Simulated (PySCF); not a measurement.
**GeHNS (SMILES [NH]1[S+]=[Ge-]1): density, localisation and related maps**

Input file:

```
from pyscf import gto, dft

mol = gto.M(
    atom='input.xyz',
    basis='def2-tzvpd',
    verbose=3,
    charge=0,
    max_memory=3720,
)

mf = dft.RKS(mol)
mf.xc = 'pbe0'
mf = mf.density_fit(auxbasis='def2-universal-jkfit')
mf.conv_tol = 1e-09
mf.grids.level = 3
mf.max_cycle = 100
mf.kernel()
if not mf.converged:
    mf = mf.newton().run(mf.mo_coeff, mf.mo_occ)

etot = mf.e_tot
print('E = %.10f Eh' % etot)
grad = mf.nuc_grad_method().kernel()
dip = mf.dip_moment()
pop, q = mf.mulliken_pop()
```

Command:

```sh
OMP_NUM_THREADS=2 python calc.py
```

Geometry: PBE0-D4/def2-SVP.

Method: Gaussian-basis quantum chemistry of an isolated molecule with PySCF, energy and nuclear gradient, functional PBE0 (PySCF 2.14.0).

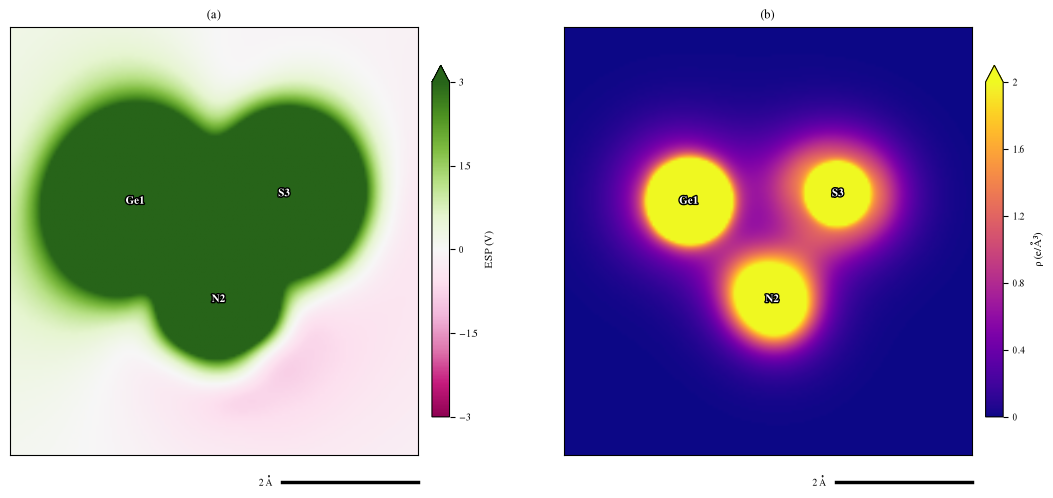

Figure 1. (a) molecular electrostatic potential; (b) electron density on the plane of atoms N2, Ge1 and S3.

### Describe what can be read from this map.

- The section cuts through Ge, N and S sites.
- S–N (1.84 Å): ρ is about 1.1 e/Å³ halfway.
- Ge–N (1.89 Å): the density is about 0.87 e/Å³ at the midpoint.
- Ge–S (2.19 Å): the density is about 0.69 e/Å³ at the midpoint.
- In this plane, outside the dense part of the molecule, the potential is most negative (−0.8 V) near N2.

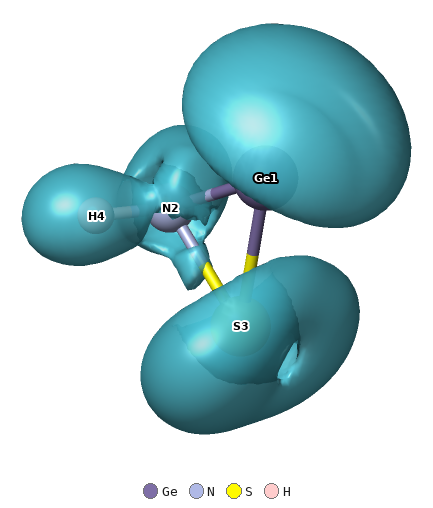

Figure 2. Isosurface of the electron localisation function at 0.75 (cyan), seen at an oblique angle. Core shells and regions of very low density are left out.

### What do the ELF domains correspond to?

The surface consists of one lobe on Ge, pointing away from the bonds (lone pairs), one region wrapped around S (its valence shell) and one joined region spread over several atoms (H, N), in which their bonds and any lone pairs are merged. Along the contacts the grid gives the following. S–N (1.84 Å): the ELF peaks at about 0.80 between the atoms (localised, covalent bonding). Ge–N (1.89 Å): the ELF peaks at about 0.85 in the valence shell of N, 0.6 Å from its nucleus, and is about 0.40 at the midpoint.

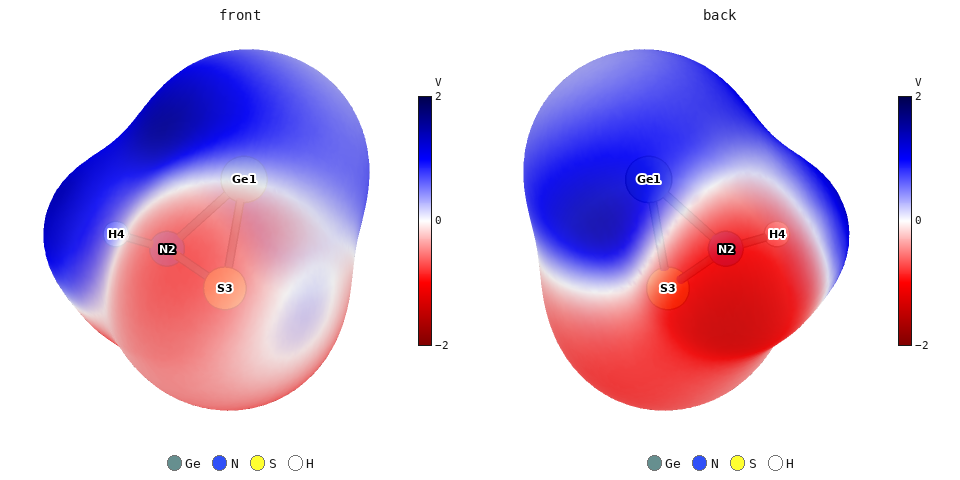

Figure 3. The molecular electrostatic potential painted on the density surface at 0.001 e/bohr³, seen from the front and from behind; the colour scale runs from red (negative) to blue (positive).

### Which sites attract a positive test charge, and which a negative one?

A positive charge is drawn to the negative regions and a negative charge to the positive ones. The most negative region (about −1.3 V) lies over N2, the most positive (about +1.5 V) over Ge1. N2 is a likely acceptor of a hydrogen bond.

### How polar is the molecule by this calculation?

Its dipole moment is 2.37 D.

The PySCF run behind this (4 atoms in its input) took 11 s of wall time on 2 threads of Arm Neoverse V1. The host was shared, so the time is rough.
